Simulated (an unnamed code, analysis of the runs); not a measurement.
# Scatterers in a linear Cu chain, part 3 of 6

Wanted: T(E), conductance and thermopower of the chain with each of a few defects.

unnamed code; DFT PBEsol, plane waves, PAW; relaxation of a chain's period (the session's first sound run).

So far, conductance of the lead as this run defines it (G₀): step 3 (the perfect wire) 1.11.

### 5. Transmission, 15 atoms, spin collinear

This step: DFT PBEsol, plane waves, PAW; transmission of a junction in a chain (unnamed code).

The cell is now read as a scatterer between two semi-infinite leads, named by two sites one period apart. The scattering states in its self-consistent potential are matched to the leads' states at each energy. One point across is taken, as for a wire in vacuum.

Contents of input.yaml:

```yaml
crystal:
  lattice:
    - [7.5, 0.0, 0.0]
    - [0.0, 7.5, 0.0]
    - [0.0, 0.0, 31.925599029]
  atoms:
    - { symbol: Cu, position: [0.5, 0.5, 0.0] }
    - { symbol: Cu, position: [0.5, 0.5, 0.070642127] }
    - { symbol: Cu, position: [0.5, 0.5, 0.141284255] }
    - { symbol: Cu, position: [0.5, 0.5, 0.211926382] }
    - { symbol: Cu, position: [0.54960999, 0.5, 0.2862240294] }
    - { symbol: Cu, position: [0.4415297894, 0.5, 0.3569551022] }
    - { symbol: Cu, position: [0.5237371422, 0.5, 0.4277573646], spin: 0.23 }
    - { symbol: Cu, position: [0.4802849071, 0.5, 0.5718604572], spin: 0.23 }
    - { symbol: Cu, position: [0.5612984203, 0.5, 0.6427569405] }
    - { symbol: Cu, position: [0.4537486099, 0.5, 0.7135977054] }
    - { symbol: Cu, position: [0.5, 0.5, 0.788073618] }
    - { symbol: Cu, position: [0.5, 0.5, 0.858715745] }
    - { symbol: Cu, position: [0.5, 0.5, 0.929357873] }
    - { symbol: O, position: [0.5639300572, 0.5, 0.484917899], spin: 0.41 }
    - { symbol: O, position: [0.4403895736, 0.5, 0.5146903769], spin: 0.41 }
magnetization:
  spin_polarized: true
kpoints:
  mp_grid: { grid: [1, 1, 4] }
scf:
  occupations: { method: fermi_dirac, width: 0.05 }
hamiltonian:
  xc: pbesol
output:
  transmission:
    e_range: [-2, 2]
    de: 0.035
    kmesh: [1, 1]
    reduced_basis: true
    leads: [[12, 0]]
  dos: { projected: true, e_range: [-4, 3] }
  write_potential: true
  write_density: true
  volumetric_format: npy
  elf: true
```

Command:

```console
$ dft run input.yaml --threads 4 --pin off --max-ram 8192MiB --backend cpu --events-out ev --progress --plain --runs-dir out
```

Numbers of over 12 decimals in the logs are rounded to 6 here.

The log of the run:

```text
[...]
Crystal: 15 atoms, lattice volume = 1795.815 Å³
Basis set: ecut = 420 eV, 35195 PW (Γ)
Bands: 157, of which v1, the nominal top of the filled ones, is band 130 counted from 1 (129 counted from 0)
Symmetry: 2 space group operations
[...]
k-points: 3 of 4 (time reversal used)
[...]
Starting moments: Σ|m| = 1.28 μB on 4 of 15 sites
[...]
SCF iter   1: F=—  HF=-86747.256878 eV  |F-HF|=—  |Δ(HF+E_count)|=         —  Δρ=3.39e-2 (↑3.04e-2 ↓3.39e-2)  dr2=5.37e1  dr2_m=2.84e-1  M=0.741 μB ∫|m|=0.884 μB  β_m=0.30  ethr=3.10e-3  ⟨swp⟩=7.3  Hψ=4156  notcnv=0  defer=21
[...]
SCF iter  30: F=-86740.969370 eV  HF=-86740.969370 eV  |F-HF|=2.38e-8  |Δ(HF+E_count)|=   8.23e-8  Δρ=8.75e-7 (↑8.75e-7 ↓8.71e-7)  dr2=4.10e-8  dr2_m=1.80e-9  M=1.211 μB ∫|m|=1.441 μB  ethr=2.08e-11  ⟨swp⟩=3.0  Hψ=2200  notcnv=0
SCF 1 converged in 30 iterations: F = -86740.969370 eV  dr2 = 4.10e-8
[...]
transmission: 80 of 480 steps passed
transmission: 120 of 480 steps passed
[...]
transmission: 480 of 480 steps passed
WARN: The output density's exchange-correlation potential varies sharply where the density is thin. Do not read a vacuum level from v_tot or v_xc, or from such a field of the output density. On a cell that repeats whose density bears no net charge and no dipole along the vacuum's axis use v_es (v_loc + v_h of the components); under efield.dipole_correction with no amplitude use v_es + v_field, which holds any externa [...]
SCF converged after 30 iterations
Magnetization: 1.2109 μB (130.1054 up, 128.8946 down)
Absolute magnetization: 1.4448 μB (∫|ρ↑−ρ↓|, with the PAW one-centre terms)
[...]
Per-site moments (μB) at R_I (Å): [(-0.00297297, 0.930308), (-0.00180182, 0.930308), (-0.00697442, 0.930308), (0.000921134, 0.930308), (0.00249625, 0.989676), (0.029439, 0.966480), (0.156066, 0.762966), (0.156422, 0.762940), (0.029770, 0.966713), (0.00233483, 0.990484), (0.00119787, 0.930308), (-0.00681712, 0.930308), (-0.0018207, 0.930308), (0.273147, 0.547548), (0.273232, 0.547548)]
Free energy (F): -86740.969370 eV
[...]
Internal energy: -86740.818972 eV  (E = F + TS)
E sigma→0 (E₀):  -86740.894171 eV
Entropy (-TS):   -0.150398 eV (-10.027 meV/atom)
Fermi energy:    -3.315108 eV
[...]
--- Band table (eV; the first three rows and the last of 6) ---
  k-point 0 ↑: bands = [... 126 lower, -3.5495, -3.4737, -3.4361, -3.4206, -3.2341, -2.8123, -2.0171, -1.2926, ... 23 higher]
  k-point 1 ↑: bands = [... 126 lower, -3.5408, -3.4743, -3.4363, -3.4215, -3.2825, -2.7696, -2.0528, -1.2517, ... 23 higher]
  k-point 2 ↑: bands = [... 126 lower, -3.5169, -3.4763, -3.4370, -3.4224, -3.3355, -2.7292, -2.0888, -1.2088, ... 23 higher]
  k-point 2 ↓: bands = [... 126 lower, -3.4392, -3.4234, -3.3944, -3.3220, -2.9353, -2.6686, -2.0745, -1.1771, ... 23 higher]
--- Transmission ---
  basis      : 497 plane waves across, 40 finite elements along
  points     : 1, standing for a mesh of 1 x 1
[...]
crystal 0  : Cu1, at the sites [12, 0], period 2.2553 Å, over 15.79 Å; its Hamiltonian steps by up to 20.6 meV
[...]
filled         : 53.2 meV over the level at which it is neutral
    channels       : 1.000000e0 up, 1.000000e0 down
[...]
junction   : crystal 0 to crystal 0, 0.43 to 30.10 Å
    transmission   : 1.770761e-1 up, 7.967353e-1 down
    error estimate : 7.786826e-6 up, 6.353538e-5 down from the reduction of the transverse basis, at the most 1.262728e-2 at -0.810000 eV
    conductance    : 6.5983e13 S/m² at 300 K (6.6913e13 on every other energy)
    error estimate : 1.4 % from the energy spacing and 0.0 % from band edges of the leads and from resonances (wavevectors taken as independent; lower de), 0.0 % from the reduction of the transverse basis, 10.6 % from the steps of its leads' Hamiltonians or their offsets (lay more layers), 12.6 % from the distance to neutral
    resistance     : 4.7164e-3 Ω µm² beyond half of each lead's own
```

Elapsed: 2.1 min, on 4 threads of Intel Xeon Platinum 8488C (Sapphire Rapids), shared host; peak memory 4.9 GiB.

Numbers from this step:

```yaml
energy_at_zero_smearing: -86740.8942 eV
total_moment: 1.211 μB
absolute_moment: 1.445 μB
transmission_at_the_energy_nearest_the_fermi_level_spin_up: 0.1771
transmission_at_the_energy_nearest_the_fermi_level_spin_down: 0.7967
channels_at_the_energy_nearest_the_fermi_level_spin_up: 1
channels_at_the_energy_nearest_the_fermi_level_spin_down: 1
step_of_the_lead_s_hamiltonian: 20.6 meV
conductance_of_the_junction: 0.4790 G₀
```

Transmission against energy, zero at the Fermi level:

```csv
energy (eV),spin up,spin down
-2.000,0.343,0.365
-1.790,0.646,0.504
-1.720,0.882,0.628
-1.615,0.448,0.958
-1.405,0.229,0.294
-1.195,1.92,1.40
-1.160,1.84,1.64
-0.985,1.10,0.781
-0.845,1.89,1.21
-0.810,1.67,1.50
-0.775,1.08,1.71
-0.600,1.78,1.58
-0.530,1.78,0.641
-0.460,1.88,1.17
-0.390,1.21,0.781
-0.215,0.305,1.01
-0.005,0.177,0.797
0.205,0.0908,0.401
0.415,0.0550,0.193
0.590,0.0396,0.115
0.800,0.0292,0.0703
1.010,0.0234,0.0485
1.185,0.0207,0.0387
1.395,0.0193,0.0325
1.605,0.0198,0.0301
1.815,0.0223,0.0308
```

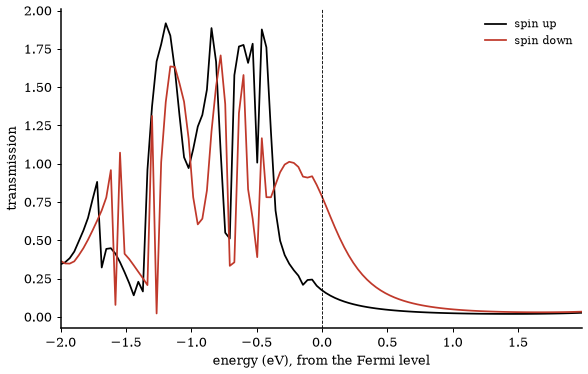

Transmission against energy.

Table of open channels of the lead by energy, zero at the Fermi level:

```csv
energy (eV),spin up,spin down
-2.000,1,1
-1.510,3,3
-0.985,4,4
-0.495,4,4
-0.005,1,1
0.485,1,1
1.010,1,1
1.500,1,1
```

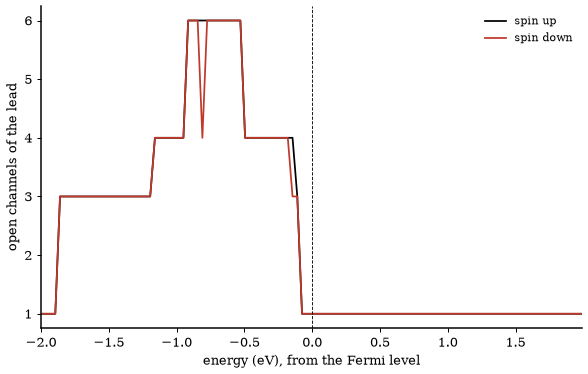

Open channels of the lead, plotted against energy.

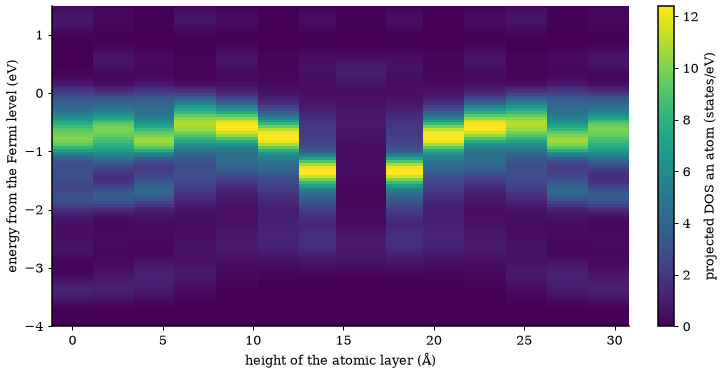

Projected DOS an atom over height of the atomic layer and energy from the Fermi level. Layers: Cu Cu Cu Cu Cu Cu Cu O O Cu Cu Cu Cu Cu Cu (hydrogen named only where alone); broadened by a Gaussian of 0.15 eV, since few k-points sample the long cell.

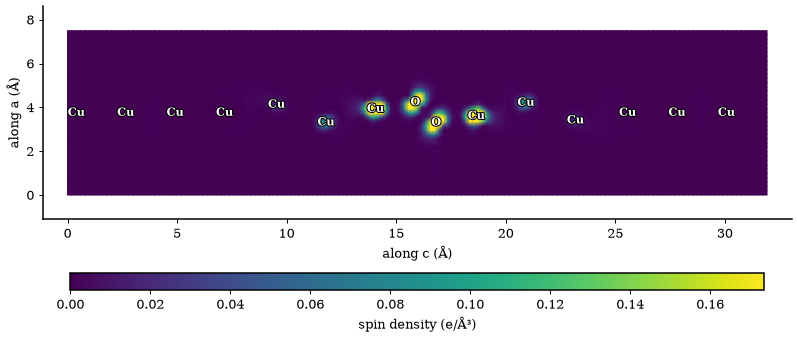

Spin density in the ca plane at fractional y = 0.500, with atoms of Cu and O within 0.2 Å of it.

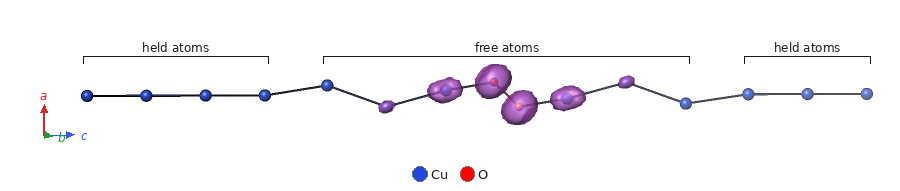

Surface of spin density = 0.048 e/Å³, which holds about 70 % of the integral of its size.

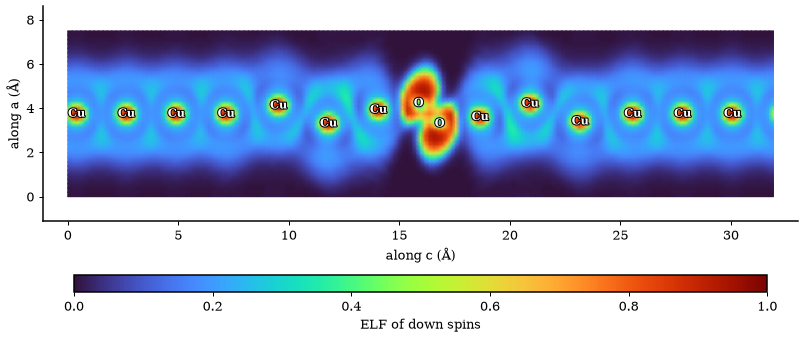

ELF of down spins in the ca plane at fractional y = 0.500, with atoms of Cu and O within 0.2 Å of it. It is the smooth field of the valence electrons, not physical close to the nuclei.

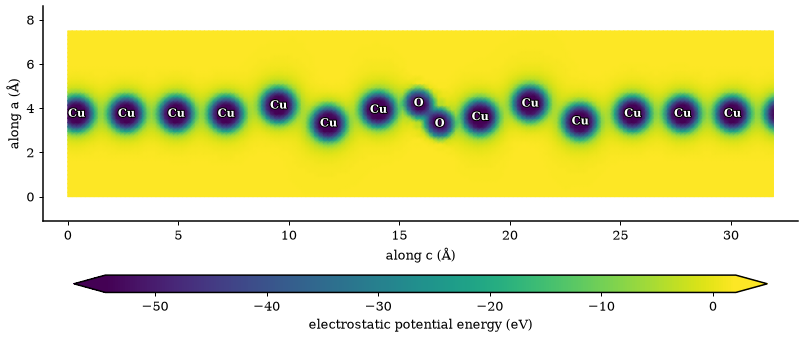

Electrostatic potential energy in the ca plane at fractional y = 0.500, with atoms of Cu and O within 0.2 Å of it. With pseudopotentials it is smooth inside the atoms' cores, unlike the true potential.

By hand: the program gives 6.5983 × 10^13 S/m² over the cell's cross-section of 56.25 Å² = 5.625 × 10^-19 m², so one cell conducts 3.712 × 10^-5 S. Divided by G0 = 2e²/h = 7.748 × 10^-5 S this is 0.479 G0, a resistance of 26.9 kΩ.

The conductance is 0.479 G₀, with 1 spin-up and 1 spin-down channels open in the lead. The lead's Hamiltonian steps by 20.6 meV, which the program lets pass, though it counts in the error estimate. The largest term of the program's error estimate is 13 %.

### 6. Landauer integrals, 15 atoms

This step: Landauer integrals over the computed T(E), interpolated linearly between its energies (analysis of the runs above).

Conductance and thermopower are moments of T(E) over the thermal window; sliding the window along E stands for a gate that leaves T(E) rigid.

Numbers from this step:

| Quantity | Value |
| --- | --- |
| conductance at 300 K, interpolated from T(E) | 0.4790 G₀ |
| thermopower at 300 K | 18.21 μV/K |
| Lorenz number over L0 | 0.9660 |
| spin polarisation of the transmission | -63.76 % |

T(E) held rigid; rough near sharp steps of T(E). Table of conductance at 300 K by shift of the leads' level:

```csv
shift of the leads' level (eV),conductance at 300 K (G₀)
-1.50,0.387
-1.25,1.21
-1.00,1.05
-0.75,1.09
-0.50,1.13
-0.25,0.679
0.00,0.479
0.25,0.214
0.50,0.0986
0.75,0.0551
1.00,0.0366
1.25,0.0283
1.50,0.0252
```

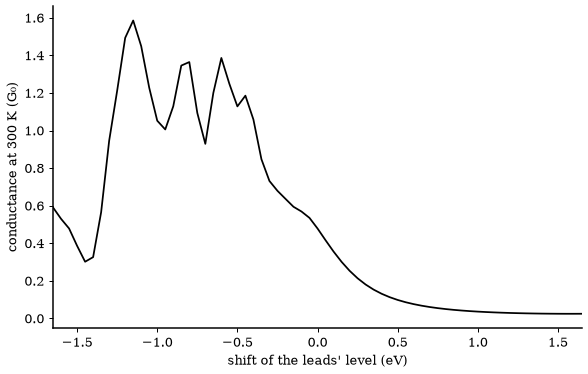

Conductance at 300 K against shift of the leads' level.

T(E) held rigid; rough near sharp steps of T(E). Thermopower at 300 K against shift of the leads' level:

```csv
shift of the leads' level (eV),thermopower at 300 K (μV/K)
-1.50,36.4
-1.25,-33.1
-1.00,15.5
-0.75,32.6
-0.50,2.79
-0.25,10.2
0.00,18.2
0.25,25.1
0.50,20.0
0.75,14.5
1.00,9.74
1.25,5.47
1.50,1.35
```

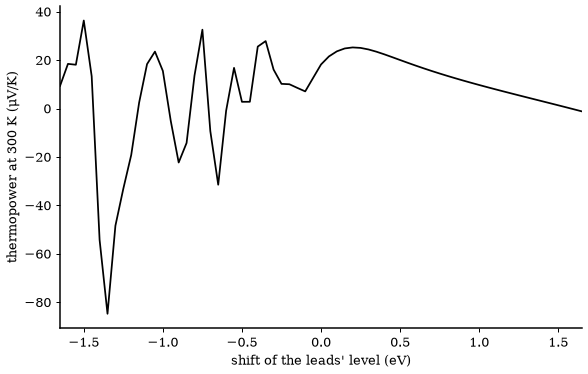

Thermopower at 300 K against shift of the leads' level.

The two levels move by half the bias each and T(E) is held rigid. Table of current from the zero-bias T(E) by bias:

```csv
bias (V),current from the zero-bias T(E) (μA)
0.000,0
0.100,3.70
0.200,7.35
0.300,10.9
0.400,14.3
0.500,17.8
0.600,21.3
0.700,24.9
0.800,29.2
0.900,34.1
1.000,39.0
1.100,43.9
1.200,49.3
1.300,54.7
1.400,59.0
1.500,63.0
1.600,68.1
1.700,73.6
1.800,78.6
1.900,82.8
2.000,86.9
```

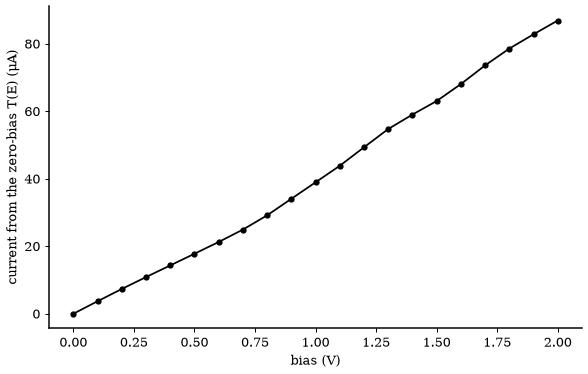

Current from the zero-bias T(E), plotted against bias.

By hand, Mott's formula: S = −(π²k²T/3e) d ln T/dE, and π²k²T/3e = 7.33 μV/K × eV at 300 K. The computed T is 1.16 at -0.075 eV and 0.792 at +0.065 eV (both spins added), so d ln T/dE ≈ -2.73 per eV and S ≈ 20.0 μV/K, against 18.2 from the integrals.

The thermopower is 18.2 μV/K. The Lorenz ratio is 0.97, where the Wiedemann-Franz law gives 1. Moving the level by up to 0.1 eV either way gives 7.1 to 24 μV/K.

[end of part 3 of 6]

[Logs are printed without paths, hosts, clocks, repeated set-up lines and the standing remarks that a program may print on its own settings, such as how far it seeks lower states.]

[Hosts, paths, dates, database ids (printed as entryN), source tags and the programs' standing remarks are cut or masked in the printed files.]
